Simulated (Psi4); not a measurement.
# H3O+ (oxonium) at MP2/STO-3G (density fitting, density fitting for correlation, sweep point 1)

What is the vertical electron affinity of H3O+ (oxonium) at MP2/STO-3G (density fitting, density fitting for correlation, sweep point 1)? 

Program for the calculation: Psi4 1.11.

## 1. The molecule

The species is H3O+ (4 atoms), meant as a singlet with charge +1. SMILES: `[OH3+]`. The coordinates come from a PBE0-D4/def2-TZVP relaxation.

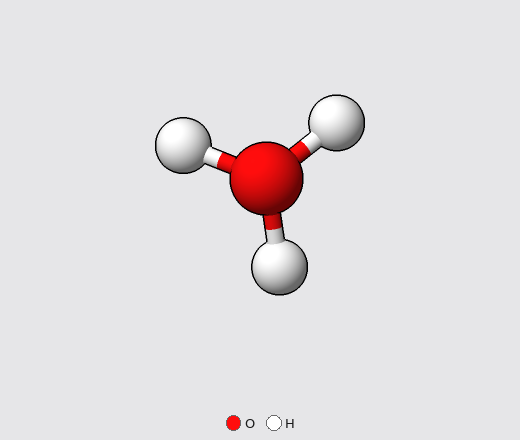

The structure, seen from a chosen angle (oxygen red, hydrogen white).

## 2. The energy at MP2/STO-3G (density fitting, density fitting for correlation, sweep point 1)

Contents of input.dat:

```
memory 1600 mb

molecule mol {
  1 1
  O      0.181970    -0.056700    -0.052760
  H      0.219060     0.918440     0.015140
  H     -0.408890    -0.368290    -0.767380
  H      0.007860    -0.493450     0.805020
  symmetry c1
}

set globals {
  basis STO-3G
  puream true
  scf_type df
  num_frozen_docc 1
}

result, w = energy('mp2', return_wfn=True)
```

On the command line:

```bash
$ psi4 -n 1 input.dat output.dat
```

output.dat:

```text
[...]
  Running in c1 symmetry.
[...]
  Nuclear repulsion =   13.956307360664804
[...]
  Multiplicity = 1
[...]
  Nalpha       = 5
  Nbeta        = 5
[...]
    Number of basis functions: 8
[...]
   @DF-RHF iter   1:   -75.31952743087385   -4.55503e-01   1.57283e-02 ADIIS/DIIS
[...]
   @DF-RHF iter   7:   -75.32992108406100   -4.12115e-13   2.29579e-10 DIIS
[...]
    Orbital Energies [Eh]
    ---------------------
    Doubly Occupied:
       1A    -20.858782     2A     -1.786158     3A     -1.104276
       4A     -1.104245     5A     -0.914069
[...]
  @DF-RHF Final Energy:   -75.32992108406100
   => Energetics <=
    Nuclear Repulsion Energy =             13.9563073606648036
    One-Electron Energy =                -127.0373969529452154
    Two-Electron Energy =                  37.7511685082194077
    Total Energy =                        -75.3299210840609987
[...]
 Multipole Moments:
 ------------------------------------------------------------------------------------
     Multipole            Electronic (a.u.)      Nuclear  (a.u.)        Total (a.u.)
 ------------------------------------------------------------------------------------
 L = 1.  Multiply by 2.5417464519 to convert [e a0] to [Debye]
 Dipole X            :         -0.0888940           -0.5737000           -0.6625940
 Dipole Y            :          0.0277422            0.1787591            0.2065013
 Dipole Z            :          0.0257423            0.1663531            0.1920954
 Magnitude           :                                                    0.7201210
[...]
```

It took 2.8 s on 1 thread of Intel Xeon at 2.70GHz, shared host; peak memory 0.18 GiB.

## 3. Doublet neutral H3O, same level

Contents of h3o.inp:

```
memory 1600 mb

molecule geom {
  0 2
  O      0.181970    -0.056700    -0.052760
  H      0.219060     0.918440     0.015140
  H     -0.408890    -0.368290    -0.767380
  H      0.007860    -0.493450     0.805020
  units angstrom
  symmetry c1
}

set globals {
  basis           STO-3G
  reference       uhf
  puream          true
  scf_type        df
  num_frozen_docc 1
  maxiter         100
}

energy_value, wavefunction = energy('mp2', return_wfn=True)
print_variables()
```

On the command line:

```bash
$ psi4 -n 1 h3o.inp h3o.out
```

h3o.out:

```text
[...]
  Running in c1 symmetry.
[...]
  Nuclear repulsion =   13.956307360664804
[...]
  Multiplicity = 2
[...]
  Nalpha       = 6
  Nbeta        = 5
[...]
    Number of basis functions: 8
[...]
   @DF-UHF iter   1:   -75.22982834952951   -3.65804e-01   1.95089e-02 ADIIS/DIIS
[...]
   @DF-UHF iter   9:   -75.25048107161956   -3.26850e-13   5.15227e-09 DIIS
[...]
   @S^2 Observed:                7.651165786E-01
[...]
    Orbital Energies [Eh]
    ---------------------
    Alpha Occupied:
       1A    -20.366567     2A     -1.387041     3A     -0.685912
       4A     -0.685888     5A     -0.515440     6A      0.059943
    Alpha Virtual:
       7A      0.629445     8A      0.629472
    Beta Occupied:
       1A    -20.339461     2A     -1.320276     3A     -0.649184
       4A     -0.649170     5A     -0.474977
[...]
  @DF-UHF Final Energy:   -75.25048107161956
   => Energetics <=
    Nuclear Repulsion Energy =             13.9563073606648036
    One-Electron Energy =                -131.3996039196811410
    Two-Electron Energy =                  42.1928154873967713
    Total Energy =                        -75.2504810716195607
  UHF NO Occupations:
  HONO-2 :    4  A 1.9962158
  HONO-1 :    5  A 1.9962115
[...]
 Multipole Moments:
 ------------------------------------------------------------------------------------
     Multipole            Electronic (a.u.)      Nuclear  (a.u.)        Total (a.u.)
 ------------------------------------------------------------------------------------
 L = 1.  Multiply by 2.5417464519 to convert [e a0] to [Debye]
 Dipole X            :          0.4328697           -0.5737000           -0.1408302
 Dipole Y            :         -0.1350456            0.1787591            0.0437135
 Dipole Z            :         -0.1253346            0.1663531            0.0410185
 Magnitude           :                                                    0.1530573
[...]
```

Run time: 3 s. Hardware: 1 thread of Intel Xeon at 2.70GHz, shared host; peak memory 0.18 GiB.

## 4. What came out

At MP2/STO-3G (density fitting, density fitting for correlation, sweep point 1), 1 core orbital frozen:

| quantity | value |
| --- | --- |
| singlet H3O+: total energy | -75.37753 Eh |
| singlet H3O+: HOMO energy (Hartree–Fock orbitals) | -24.87 eV |
| singlet H3O+: LUMO energy (Hartree–Fock orbitals) | 2.67 eV |
| singlet H3O+: HOMO–LUMO gap (Hartree–Fock orbitals) | 27.54 eV |
| singlet H3O+: correlation energy (1 core orbital frozen) | -47.6 mEh |
| doublet neutral H3O: total energy | -75.29453 Eh |
| doublet neutral H3O: correlation energy (1 core orbital frozen) | -44.1 mEh |
| doublet neutral H3O: ⟨S²⟩ of the reference determinant | 0.765 |
| vertical electron affinity (to the doublet neutral) | -2.259 eV |

In words: The neutral lies 2.26 eV (52 kcal/mol) above the cation: the electron isn't bound at this level, and such a value depends on the basis. In a minimal basis such a difference can be off by several eV, whatever the method.
